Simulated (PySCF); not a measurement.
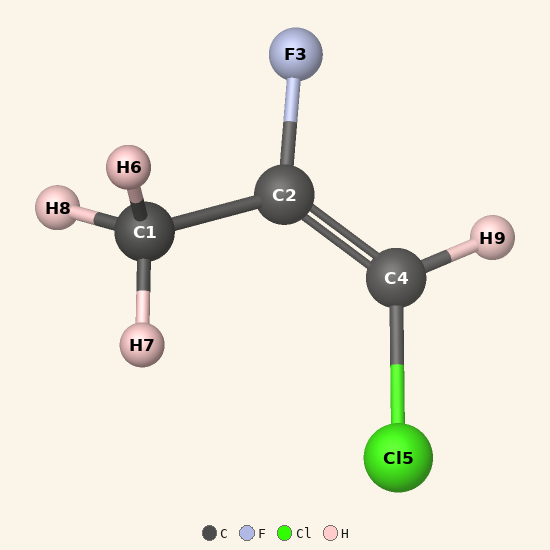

Computed geometry: GFN2-xTB optimisation. No frequency run is at hand to confirm it as a minimum. Method: delta-SCF UKS SCAN, pcX-2 on the ionised atom, pcseg-1 elsewhere, spin-free X2C (PySCF 2.14.0).

Give the core-electron binding energies (to vacuum; p and d levels without spin–orbit splitting) of C1 1s, C2 1s, F3 1s, C4 1s, Cl5 1s, Cl5 2p.

```
atom  level  binding energy (eV)
  C1     1s                291.5
  C2     1s                293.1
  F3     1s                693.1
  C4     1s                291.8
 Cl5     1s               2829.3
 Cl5     2p                207.2
```

Time and hardware: the PySCF run behind this (9 atoms in its input) took 32 s of wall time on one thread (processor not recorded).
